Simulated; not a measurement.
```sh
dft run in.yaml --threads 2 --pin off --events-out ev --progress --plain --max-ram 4352MiB
```

```yaml
crystal:
  periodic: [false, false, false]
  atoms:
    - {symbol: Li, position_ang: [-2.345590, 0.609213, 0.721006]}
    - {symbol: S, position_ang: [-0.539815, 1.647060, 0.261380]}
    - {symbol: C, position_ang: [0.664422, 0.335641, -0.174005]}
    - {symbol: N, position_ang: [0.245628, -1.048161, -0.135291]}
    - {symbol: H, position_ang: [1.516651, 0.444631, 0.499071]}
    - {symbol: H, position_ang: [1.020972, 0.547550, -1.183526]}
    - {symbol: H, position_ang: [-0.049723, -1.315764, 0.795814]}
    - {symbol: H, position_ang: [-0.512545, -1.220160, -0.784439]}
basis:
  gaussian: {orbitals: def2-TZVPP}
hamiltonian: {xc: pbe, dispersion: d4}
```

Describe the molecule in this file.

It has 8 atoms: 1 carbon, 4 hydrogen, 1 lithium, 1 nitrogen and 1 sulfur (CH4LiNS). Its SMILES string is `[Li][S]CN`. Among its groups: primary amine. This geometry has Cs symmetry. Coordination: 1 S bent; 1 C tetrahedral; 1 N trigonal pyramidal.

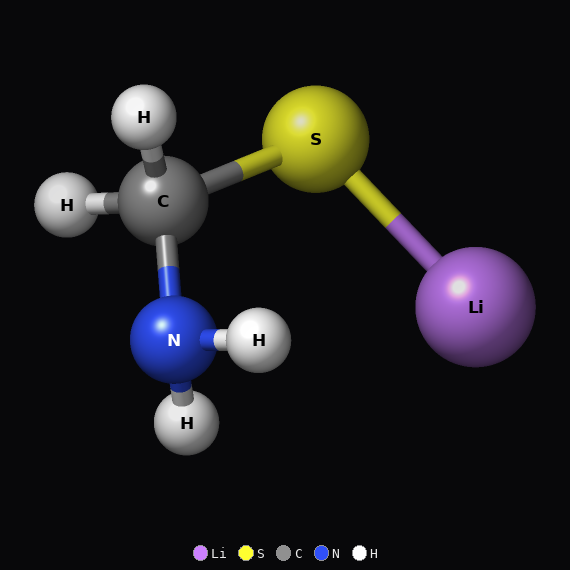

Cost: a run of the PBE-D4/def2-TZVPP calculation behind this (8 atoms in its input) needed 1.8 s (wall time) on 2 threads of Arm Neoverse V2. The host was shared, so the time is rough. The program was a development build.
